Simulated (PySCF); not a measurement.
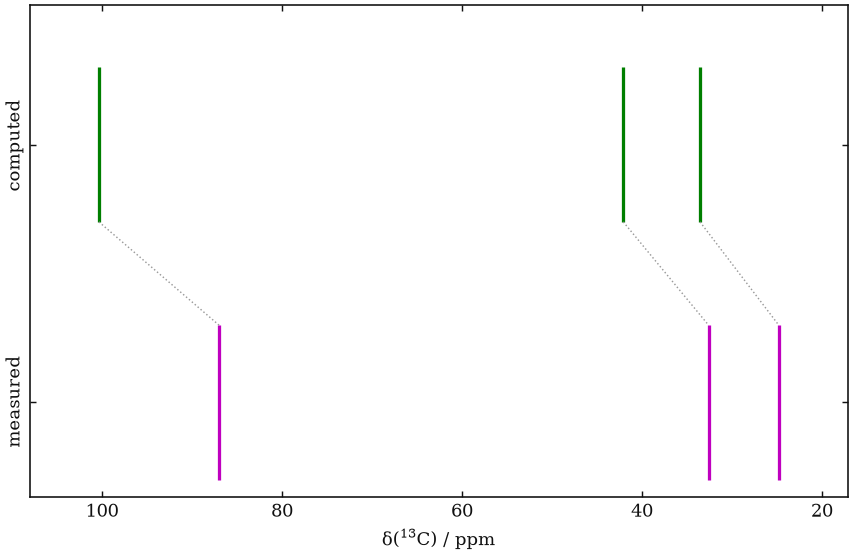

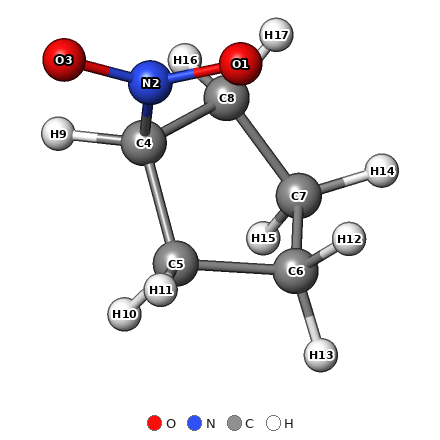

¹³C shifts of C₅H₉NO₂, SMILES O=[N+]([O-])C1CCCC1 against TMS: GIAO WP04/pcSseg-2 (IEF-PCM chloroform) (PySCF 2.14.0) for one gas-phase conformer (PBE0-D3(BJ)/def2-TZVP, like atoms averaged) above, published measurements (solution) below; dotted lines join the same nuclei. Only nuclei with a measured value are shown, one named for each set of like atoms.

> Is the order of the signals reproduced?

Yes, no dotted lines cross.

> Assign the lines.

```
nucleus  computed  measured
     C4     100.3      87.0
     C5      42.1      32.6
     C6      33.6      24.8
```

The WP04/pcSseg-2 NMR shielding run behind this (17 atoms in its input) took 3.4 min on 2 threads of Intel Xeon at 2.5 GHz, with a peak memory of 2.9 GiB. The host was shared with other jobs.
